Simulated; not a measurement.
# RbAgBr2 (ordered alloy on rocksalt lattice): Wannier runs under varied settings

Aim: run 3 Wannier inputs for RbAgBr2 (ordered alloy on rocksalt lattice) as typed, and read from each log whether it ends well.

Method: plane waves, PAW; the settings change from run to run, as each input shows.

## 1. The starting structure

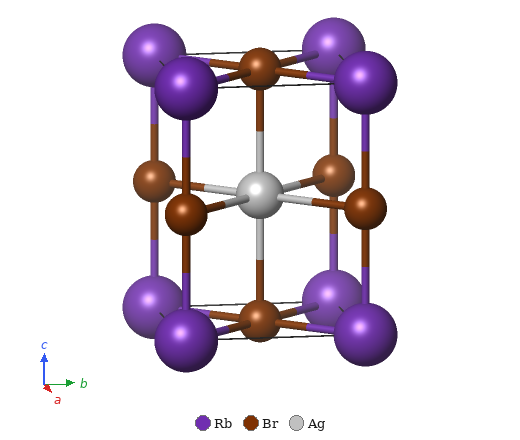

The starting structure, seen slightly off an axis (rubidium purple, bromine brown, silver light grey). Atoms on the faces are drawn again on the opposite ones.

Structure file:

```cif
data_structure
_symmetry_space_group_name_H-M 'P 1'
_symmetry_Int_Tables_number 1
_cell_length_a 4.5180
_cell_length_b 4.5180
_cell_length_c 6.3563
_cell_angle_alpha 90.000
_cell_angle_beta 90.000
_cell_angle_gamma 90.000
_cell_volume 129.75
loop_
_atom_site_label
_atom_site_type_symbol
_atom_site_fract_x
_atom_site_fract_y
_atom_site_fract_z
_atom_site_occupancy
Rb1 Rb 0.00000 0.00000 0.00000 1
Br1 Br 0.00000 0.00000 0.50000 1
Ag1 Ag 0.50000 0.50000 0.50000 1
Br2 Br 0.50000 0.50000 0.00000 1
```

Cell and atoms come from an earlier r2SCAN relaxation.

## 2. Run 1

File input.yaml:

```yaml
crystal:
  lattice:
    - [4.5179929585, 0.0, 0.0]
    - [0.0, 4.5179929585, 0.0]
    - [0.0, 0.0, 6.3563247606]
  atoms:
    - { symbol: Rb, position: [0.0, 0.0, 0.0] }
    - { symbol: Br, position: [0.0, 0.0, 0.5] }
    - { symbol: Ag, position: [0.5, 0.5, 0.5] }
    - { symbol: Br, position: [0.5, 0.5, 0.0] }
kpoints:
  mp_grid: { grid: [4, 4, 4] }
  band_path:
    path:
      - [[0.0, 0.0, 0.0], [1.048499298457e-51, 0.5, 0.0], [0.5, 0.5, 0.0], [0.0, 0.0, 0.0], [0.0, 0.0, 0.5], [1.048499298457e-51, 0.5, 0.5], [0.5, 0.5, 0.5], [0.0, 0.0, 0.5]]
      - [[1.048499298457e-51, 0.5, 0.0], [1.048499298457e-51, 0.5, 0.5]]
      - [[0.5, 0.5, 0.0], [0.5, 0.5, 0.5]]
    npoints: 10
hamiltonian:
  xc: pbe
scf:
  occupations: { method: fixed }
  n_extra_bands: 6
output:
  forces: false
  stress: false
  eigenvalues: true
  wannier:
    kmesh: [4, 4, 4]
    projections: [{ species: Si, l: p }]
    minimise: true
    write_hr: true
    conv_tol: 1.0e-08
    max_iter: 1000
```

On the command line:

```sh
$ dft run input.yaml --threads 4 --pin off --max-ram 3686MiB --backend cpu --events-out ev --progress --plain --runs-dir out
```

Standard output:

```text
Error: inconsistent input (output.wannier.projections[].species, crystal.atoms): output.wannier: Si is not a species of this cell
```

Run time: 0.11 s. Hardware: 4 threads of Arm Neoverse V2, shared host; peak memory 0.08 GiB.

Diagnosis: Refused before any calculation. The projections name an element that isn't in the cell. Fix: name an element of the cell.

## 3. Run 2

input.yaml, as its differences from that of step 2:

```diff
@@ -22,3 +22,3 @@
   occupations: { method: fixed }
-  n_extra_bands: 6
+  n_extra_bands: 8
 output:
@@ -29,3 +29,3 @@
     kmesh: [4, 4, 4]
-    projections: [{ species: Si, l: p }]
+    projections: [{ species: Br, l: s, shell: 4 }, { species: Br, l: p, shell: 4 }]
     minimise: true
@@ -34 +34,2 @@
     max_iter: 1000
+    disentanglement: { window: [-5.37, 9.5] }
```

On the command line:

```sh
$ dft run input.yaml --threads 4 --pin off --max-ram 3686MiB --backend cpu --events-out ev --progress --plain --runs-dir out
```

Standard output:

```text
Warning: RAYON_NUM_THREADS=4 ignored (pool sized by the plan → 4); use --threads N
scf.n_extra_bands = 8 over 21 filled bands (N_el = 42.0): the run solves 29 bands
Engine: dft, aarch64-unknown-linux-gnu
Pseudopotentials: kind: paw
Pseudopotential: Rb, paw, valence charge 9, recommended cutoff 420 eV (normal), Rb.paw
Pseudopotential: Br, paw, valence charge 7, recommended cutoff 420 eV (normal), Br.paw
Pseudopotential: Ag, paw, valence charge 19, recommended cutoff 420 eV (normal), Ag.paw
Functional definition: PBE
  parameter kappa = 0.804
  parameter beta = 0.06672455060314922
  exchange = pbe_x(kappa = kappa, mu = beta*pi^2/3)
  correlation = pbe_c(beta = beta)
Crystal: 4 atoms, lattice volume = 129.747 Å³
Basis set: ecut = 420 eV, 2509 PW (Γ)
Bands: 29, of which v1, the nominal top of the filled ones, is band 21 counted from 1 (20 counted from 0)
Symmetry: 16 space group operations
Space group: P4/mmm (ITA 123), of the structure as read, at distance tolerance 5.1e-5 Å
k-points: 18 of 64
Non-local potential: Rb, projectors of the file, l = 0: 3, l = 1: 2, l = 2: 2
Non-local potential: Br, projectors of the file, l = 0: 2, l = 1: 2, l = 2: 2
Non-local potential: Ag, projectors of the file, l = 0: 3, l = 1: 2, l = 2: 2, l = 3: 1
PAW form: soft (Blöchl's): semilocal exchange-correlation on the pseudo side does not see the compensation charge
PAW one-centre angular grid: Rb, 110 points (default); XC on 64 Gauss nodes
PAW one-centre angular grid: Br, 110 points (default); XC on 64 Gauss nodes
PAW one-centre angular grid: Ag, 590 points (default); XC on 64 Gauss nodes
Initial density: superposition of atomic densities (neutral atoms: chi_scale 0, normalization atom), corrected by the library's trained network
Initial wavefunctions: pseudopotential atomic-orbital guess
Functional: x = pbe(κ = 0.804, μ = 0.2195149727645171), c = pbe(β = 0.06672455060314922)
SCF iter   1: F=—  HF=-16427.832816 eV  |F-HF|=—  |Δ(HF+E_count)|=         —  Δρ=6.90e-4  dr2=1.26e-3  ethr=1.77e-3  ⟨swp⟩=5.2  Hψ=1918  notcnv=0  defer=101
preconditioner: auto → Resta (q_TF=auto, 2.261 Å⁻¹)  ε∞=3.6  [insulator: Δε(μ)=1.192 eV  Ē_g=11.448 eV  n_scr=28 (ndim 8)  ℏωp=18.4 eV  f_vac=0.059  ε∞_Penn≈3.6]
SCF iter   2: F=—  HF=-16427.834193 eV  |F-HF|=—  |Δ(HF+E_count)|=   1.38e-3  Δρ=3.18e-4  dr2=2.62e-4  ethr=2.99e-6  ⟨swp⟩=3.0  Hψ=1280  notcnv=0  defer=105
SCF iter   3: F=—  HF=-16427.834191 eV  |F-HF|=—  |Δ(HF+E_count)|=   1.95e-6  Δρ=1.01e-4  dr2=2.81e-5  ethr=6.24e-7  ⟨swp⟩=2.0  Hψ=696  notcnv=0  defer=104
SCF iter   4: F=—  HF=-16427.834182 eV  |F-HF|=—  |Δ(HF+E_count)|=   9.45e-6  Δρ=4.10e-5  dr2=4.03e-6  ethr=6.70e-8  ⟨swp⟩=2.1  Hψ=675  notcnv=0  defer=93
SCF iter   5: F=—  HF=-16427.834183 eV  |F-HF|=—  |Δ(HF+E_count)|=   8.40e-7  Δρ=1.93e-5  dr2=5.02e-7  ethr=9.58e-9  ⟨swp⟩=2.0  Hψ=670  notcnv=0  defer=94
SCF iter   6: F=-16427.834183 eV  HF=-16427.834183 eV  |F-HF|=1.93e-9  |Δ(HF+E_count)|=   1.23e-8  Δρ=6.46e-6  dr2=6.45e-8  ethr=2.38e-10  ⟨swp⟩=10.8  Hψ=2598  notcnv=0
SCF 1 converged in 6 iterations: F = -16427.834183 eV  dr2 = 6.45e-8
NSCF: frozen V_eff on 93 k-points
NSCF: frozen V_eff on 22 k-points
the Wannier pass solved 22 of the 64 points of its mesh, and has the states at the others by symmetry: states obtained by the crystal's operations at points that were solved too leave a residual of 2.32e-13 eV (read by the count's bands and the next), within 6.67e-6 eV
SCF converged after 6 iterations
Free energy (F): -16427.834183 eV
Harris-Foulkes:  -16427.834183 eV  (|F-HF|=1.93e-9)
Internal energy: -16427.834183 eV  (E = F + TS)
E sigma→0 (E₀):  -16427.834183 eV
Fermi energy:    3.604806 eV
--- Per-component energies (eV) ---
  E_band       = -535.096330
  E_kinetic    = 988.736549
  E_local      = -4750.037889  (includes V_loc(G=0)·N_el)
  E_nonlocal   = 398.367000
  E_hartree    = 1941.026247
  E_xc         = -842.798465
  E_vxc        = -576.497881  (∫ρ·V_xc dr)
  E_paw        = -11017.238444  (= ΣΔE_a)
  E_vpaw       = -477.705039  (= ΣTr[D̂ρ^β])
  E_aug_tail   = 0.000312  (compensation charges beyond the density's cutoff)
  E_ewald      = -3145.889492
  E_smearing   = -0.000000  (= −TS)
  E_closure    = -0.000000  (closes the sum)
  Σ components = -16427.834183   (vs F -16427.834183, Δ=0.00e0)
--- Band table (eV; the first three rows and the last of 18) ---
  k-point 0: bands = ["-85.8800", "-49.4125", "-49.4110", "-49.4110", "-20.8958", "-9.6902", "-9.4545", "-5.2262", "-5.0862", "-5.0862", "1.5439", "1.6377", "1.6761", "1.6761", "1.6822", "1.8369", "2.3596", "2.3596", "2.9037", "2.9721", "2.9721", "4.7912", "9.0897", "9.7841", "11.3985", "11.3985", "11.9484", "11.9637", "12.1341"]
  k-point 1: bands = ["-85.8800", "-49.4125", "-49.4110", "-49.4110", "-20.8955", "-9.7110", "-9.4616", "-5.1053", "-5.0851", "-5.0851", "1.1735", "1.5445", "1.6379", "1.6478", "1.6478", "2.1034", "2.3635", "2.3635", "2.5728", "2.9924", "2.9924", "5.4969", "9.1516", "9.6442", "11.4511", "11.5846", "11.5846", "11.9752", "12.0142"]
  k-point 2: bands = ["-85.8800", "-49.4126", "-49.4110", "-49.4110", "-20.8951", "-9.7333", "-9.4662", "-5.0841", "-5.0841", "-4.9805", "0.9181", "1.5452", "1.6214", "1.6214", "1.6381", "1.9375", "2.3642", "2.3642", "2.5006", "3.0142", "3.0142", "6.3561", "9.0542", "9.2219", "11.1392", "11.6441", "11.7372", "11.7372", "11.9869"]
  k-point 17: bands = ["-85.8800", "-49.4125", "-49.4111", "-49.4111", "-20.8766", "-9.6377", "-9.4293", "-5.2904", "-5.2904", "-4.9393", "0.9702", "1.5477", "1.5477", "1.6328", "1.6328", "1.7403", "1.7733", "2.1855", "2.6774", "2.8169", "2.8169", "6.9248", "10.0416", "10.0416", "10.4009", "12.0248", "12.0248", "12.2775", "13.0004"]
Error: a combination of the trial orbitals is all but absent from every band inside the outer window at ik = 42: its weight there is 1.8e-15 of the largest combination's or less, which the computation cannot tell from zero, so that the projections give no starting gauge (the trial orbitals are those of output.wannier.projections, and ik = 42 is k-point 43 of the .win and .amn files); widen output.wannier.disentanglement.window
```

Wall time 5 s (4 threads of Arm Neoverse V2, shared host); peak memory 0.44 GiB.

**Diagnosis.** The run stopped with an error. Some combination of the trial orbitals has almost no weight, at one k point, in the states chosen from the window. Cure: choose trial orbitals that match the bands, or move the windows as the message advises.

## 4. Run 3

input.yaml, as its differences from that of step 3:

```diff
@@ -34,2 +34,2 @@
     max_iter: 1000
-    disentanglement: { window: [-5.37, 9.5] }
+    disentanglement: { window: [-6.5, 22.38], frozen_window: [-1.84, 5.5] }
```

On the command line:

```sh
$ dft run input.yaml --threads 4 --pin off --max-ram 3686MiB --backend cpu --events-out ev --progress --plain --runs-dir out
```

Standard output:

```text
Warning: RAYON_NUM_THREADS=4 ignored (pool sized by the plan → 4); use --threads N
scf.n_extra_bands = 8 over 21 filled bands (N_el = 42.0): the run solves 29 bands
[... 10 set-up lines as earlier in the session ...]
Crystal: 4 atoms, lattice volume = 129.747 Å³
Basis set: ecut = 420 eV, 2509 PW (Γ)
Bands: 29, of which v1, the nominal top of the filled ones, is band 21 counted from 1 (20 counted from 0)
[... 2 set-up lines as earlier in the session ...]
k-points: 18 of 64
[... 10 set-up lines as earlier in the session ...]
SCF iter   1: F=—  HF=-16427.832816 eV  |F-HF|=—  |Δ(HF+E_count)|=         —  Δρ=6.90e-4  dr2=1.26e-3  ethr=1.77e-3  ⟨swp⟩=5.2  Hψ=1918  notcnv=0  defer=101
preconditioner: auto → Resta (q_TF=auto, 2.261 Å⁻¹)  ε∞=3.6  [insulator: Δε(μ)=1.192 eV  Ē_g=11.448 eV  n_scr=28 (ndim 8)  ℏωp=18.4 eV  f_vac=0.059  ε∞_Penn≈3.6]
SCF iter   2: F=—  HF=-16427.834193 eV  |F-HF|=—  |Δ(HF+E_count)|=   1.38e-3  Δρ=3.18e-4  dr2=2.62e-4  ethr=2.99e-6  ⟨swp⟩=3.0  Hψ=1280  notcnv=0  defer=105
SCF iter   3: F=—  HF=-16427.834191 eV  |F-HF|=—  |Δ(HF+E_count)|=   1.95e-6  Δρ=1.01e-4  dr2=2.81e-5  ethr=6.24e-7  ⟨swp⟩=2.0  Hψ=696  notcnv=0  defer=104
SCF iter   4: F=—  HF=-16427.834182 eV  |F-HF|=—  |Δ(HF+E_count)|=   9.45e-6  Δρ=4.10e-5  dr2=4.03e-6  ethr=6.70e-8  ⟨swp⟩=2.1  Hψ=675  notcnv=0  defer=93
SCF iter   5: F=—  HF=-16427.834183 eV  |F-HF|=—  |Δ(HF+E_count)|=   8.40e-7  Δρ=1.93e-5  dr2=5.02e-7  ethr=9.58e-9  ⟨swp⟩=2.0  Hψ=670  notcnv=0  defer=94
SCF iter   6: F=-16427.834183 eV  HF=-16427.834183 eV  |F-HF|=1.93e-9  |Δ(HF+E_count)|=   1.23e-8  Δρ=6.46e-6  dr2=6.45e-8  ethr=2.38e-10  ⟨swp⟩=10.8  Hψ=2598  notcnv=0
SCF 1 converged in 6 iterations: F = -16427.834183 eV  dr2 = 6.45e-8
NSCF: frozen V_eff on 93 k-points
NSCF: frozen V_eff on 22 k-points
the Wannier pass solved 22 of the 64 points of its mesh, and has the states at the others by symmetry: states obtained by the crystal's operations at points that were solved too leave a residual of 2.32e-13 eV (read by the count's bands and the next), within 6.67e-6 eV
NSCF: frozen V_eff on 22 k-points
the Wannier pass solved 22 of the 64 points of its mesh, and has the states at the others by symmetry: states obtained by the crystal's operations at points that were solved too leave a residual of 5.15e-13 eV (read by the count's bands and the next), within 6.67e-6 eV
NSCF: frozen V_eff on 22 k-points
the Wannier pass solved 22 of the 64 points of its mesh, and has the states at the others by symmetry: states obtained by the crystal's operations at points that were solved too leave a residual of 5.89e-13 eV (read by the count's bands and the next), within 6.67e-6 eV
NSCF: frozen V_eff on 22 k-points
the Wannier pass solved 22 of the 64 points of its mesh, and has the states at the others by symmetry: states obtained by the crystal's operations at points that were solved too leave a residual of 4.73e-13 eV (read by the count's bands and the next), within 6.67e-6 eV
SCF converged after 6 iterations
Free energy (F): -16427.834183 eV
Harris-Foulkes:  -16427.834183 eV  (|F-HF|=1.93e-9)
Internal energy: -16427.834183 eV  (E = F + TS)
E sigma→0 (E₀):  -16427.834183 eV
Fermi energy:    3.604806 eV
--- Per-component energies (eV) ---
  E_band       = -535.096330
  E_kinetic    = 988.736549
  E_local      = -4750.037889  (includes V_loc(G=0)·N_el)
  E_nonlocal   = 398.367000
  E_hartree    = 1941.026247
  E_xc         = -842.798465
  E_vxc        = -576.497881  (∫ρ·V_xc dr)
  E_paw        = -11017.238444  (= ΣΔE_a)
  E_vpaw       = -477.705039  (= ΣTr[D̂ρ^β])
  E_aug_tail   = 0.000312  (compensation charges beyond the density's cutoff)
  E_ewald      = -3145.889492
  E_smearing   = -0.000000  (= −TS)
  E_closure    = -0.000000  (closes the sum)
  Σ components = -16427.834183   (vs F -16427.834183, Δ=0.00e0)
--- Band table (eV; the first three rows and the last of 18) ---
  k-point 0: bands = ["-85.8800", "-49.4125", "-49.4110", "-49.4110", "-20.8958", "-9.6902", "-9.4545", "-5.2262", "-5.0862", "-5.0862", "1.5439", "1.6377", "1.6761", "1.6761", "1.6822", "1.8369", "2.3596", "2.3596", "2.9037", "2.9721", "2.9721", "4.7912", "9.0897", "9.7841", "11.3985", "11.3985", "11.9484", "11.9637", "12.1341"]
  k-point 1: bands = ["-85.8800", "-49.4125", "-49.4110", "-49.4110", "-20.8955", "-9.7110", "-9.4616", "-5.1053", "-5.0851", "-5.0851", "1.1735", "1.5445", "1.6379", "1.6478", "1.6478", "2.1034", "2.3635", "2.3635", "2.5728", "2.9924", "2.9924", "5.4969", "9.1516", "9.6442", "11.4511", "11.5846", "11.5846", "11.9752", "12.0142"]
  k-point 2: bands = ["-85.8800", "-49.4126", "-49.4110", "-49.4110", "-20.8951", "-9.7333", "-9.4662", "-5.0841", "-5.0841", "-4.9805", "0.9181", "1.5452", "1.6214", "1.6214", "1.6381", "1.9375", "2.3642", "2.3642", "2.5006", "3.0142", "3.0142", "6.3561", "9.0542", "9.2219", "11.1392", "11.6441", "11.7372", "11.7372", "11.9869"]
  k-point 17: bands = ["-85.8800", "-49.4125", "-49.4111", "-49.4111", "-20.8766", "-9.6377", "-9.4293", "-5.2904", "-5.2904", "-4.9393", "0.9702", "1.5477", "1.5477", "1.6328", "1.6328", "1.7403", "1.7733", "2.1855", "2.6774", "2.8169", "2.8169", "6.9248", "10.0416", "10.0416", "10.4009", "12.0248", "12.0248", "12.2775", "13.0004"]
WARN: one of the run's output files is refused, and neither it nor the files that depend on it are written in full: <dir> frozen window holds 12 > num_wann = 8 bands at ik = 0 (ik counts from 0, the k-points of the .win, .mmn and .eig files from 1)
Error: frozen window holds 12 > num_wann = 8 bands at ik = 0 (ik counts from 0, the k-points of the .win, .mmn and .eig files from 1)
```

Run time: 17 s. Hardware: 4 threads of Arm Neoverse V2, shared host; peak memory 0.52 GiB.

**Diagnosis.** It ended in an error. The frozen window holds more states than there are functions. Cure: project on all shells that make up the frozen bands, or narrow the frozen window.

## 5. Summary

```tsv
run	settings	ended	fault	time
1	PBE, 0 functions, 4×4×4	refused	the projections name an element that isn't in the cell	0.11 s
2	PBE, 8 functions, 4×4×4, window -5.37 to 9.5 eV	stopped by an error	some combination of the trial orbitals has almost no weight, at one k point, in the states chosen from the window	5 s
3	PBE, 8 functions, 4×4×4, window -6.5 to 22.38 eV, frozen -1.84 to 5.5 eV	stopped by an error	the frozen window holds more states than there are functions	17 s
```

In words: 1 refused, 2 stopped by an error. No run passed without a fault or warning, so no result is quoted.
